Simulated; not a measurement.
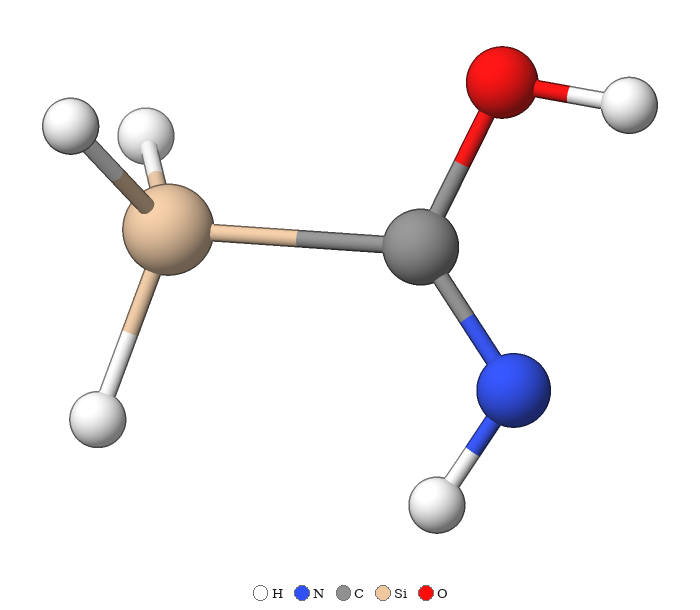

Ball-and-stick drawing of a structure. Every bond is drawn as one stick, whatever its order.

The geometry was computed by an optimisation with PBE0-D4/def2-TZVP.

**Give the formula.**

CH5NOSi, 9 atoms: 1 carbon, 5 hydrogen, 1 nitrogen, 1 oxygen and 1 silicon.

**What is the point group of this geometry?**

Cs.

**How many bonds of each kind are drawn?**

3 Si–H, 1 C–O, 1 C–N, 1 O–H, 1 N–H, 1 C–Si. Sticks follow a distance rule.

**How many atoms are distinct by symmetry?**

8: 1 H, 1 N, 1 C, 1 Si, 1 O, 1 H, 2 H, 1 H.

More results for the same structure follow; atom numbers are the same in all pictures, views and colours differ.

### Geometry

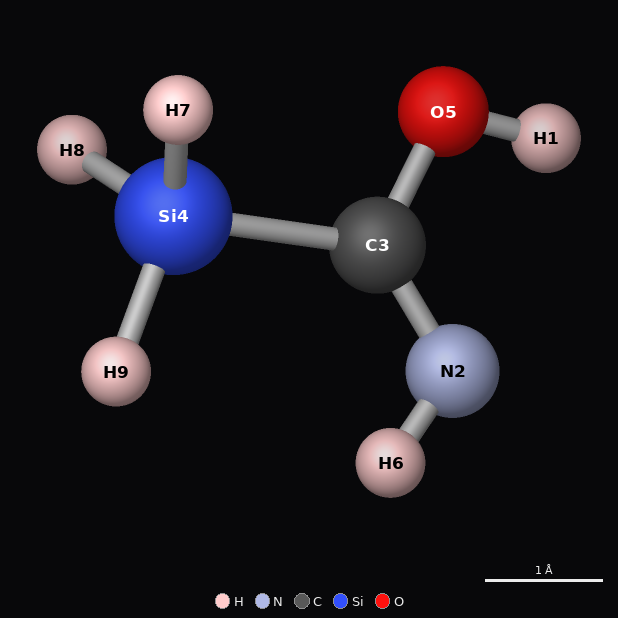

The atoms are numbered.

Give the bond lengths.

```csv
bond,length (Å)
H1–O5,0.970
N2–C3,1.265
N2–H6,1.015
C3–Si4,1.901
C3–O5,1.347
Si4–H7,1.483
Si4–H8,1.483
Si4–H9,1.484
```

### Thermal motion

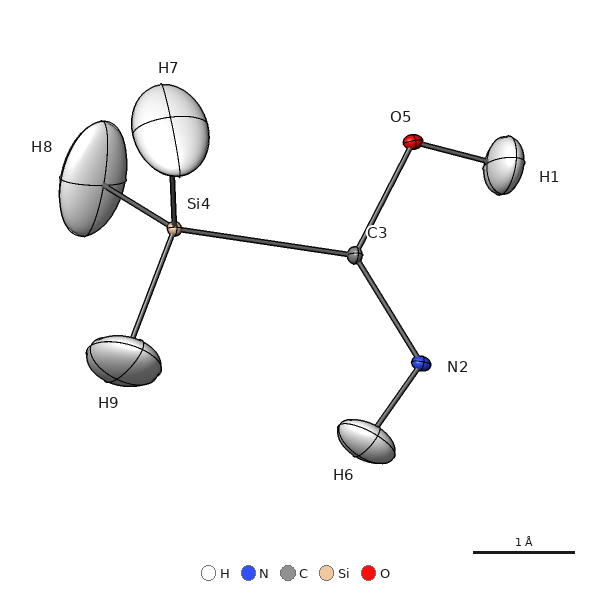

Displacement ellipsoids at the 50 % level, enlarged 1.5 times, from the internal vibrations of the free molecule (harmonic, no overall translation or rotation; no half-axis is drawn under 0.075 Å). Vibrations computed with RKS PBE0-D4/def2-TZVP. Temperature: 0 K (zero-point motion alone).

**Which atom has the largest mean-square displacement?**

H7, H8, with U_eq = 0.0339 Å².

**Does H7 move more along its bond or across it?**

Across it: the root-mean-square amplitude is 0.086 Å along the bond and up to 0.261 Å across, since bending and torsion are softer than stretching.

Give the displacement parameters, one line for each set of equivalent atoms.

| atom | U_eq (Å²) | rms amplitudes (Å) |
| --- | --- | --- |
| H1 | 0.0167 | 0.076, 0.126, 0.169 |
| N2 | 0.0013 | 0.029, 0.035, 0.044 |
| C3 | 0.0016 | 0.033, 0.038, 0.048 |
| Si4 | 0.00041 | 0.011, 0.020, 0.027 |
| O5 | 0.0012 | 0.027, 0.029, 0.045 |
| H6 | 0.0143 | 0.073, 0.137, 0.137 |
| H7, H8 | 0.0339 | 0.086, 0.162, 0.261 |
| H9 | 0.0315 | 0.087, 0.159, 0.249 |

### Dipole moment

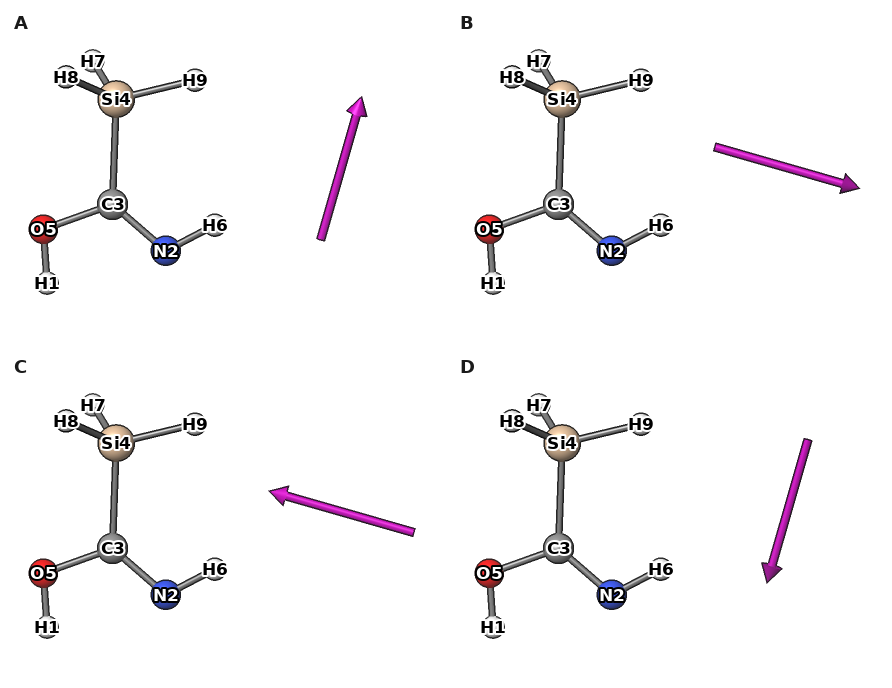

The same molecule four times, each with an arrow. Level of theory: RKS PBE0-D4/def2-TZVP.

**Which arrow points along the dipole moment, from the negative to the positive end?**

A. The dipole moment is 0.94 D; it points from the side of H1 to the side of H9 (the outermost atoms at the two ends).

### Electronic properties

Properties computed with RKS PBE-D4/def2-SVP.

**What is the dispersion correction?**

−15.4 kJ/mol.

Wall times with 9 atoms in the input: PBE-D4/def2-SVP, 0.5 s; PBE0-D4/def2-TZVP, 20 s; PBE0-D4/def2-TZVP vibrational analysis, 62 s. They ran on 4 threads of Arm Neoverse V2. Launch command: `dft run in.yaml --threads 4 --pin off --events-out ev --progress --plain --max-ram 9574MiB`. The times give a sense of scale, and aren't a controlled comparison. The hosts were shared, so the times are rough. The program was a development build.
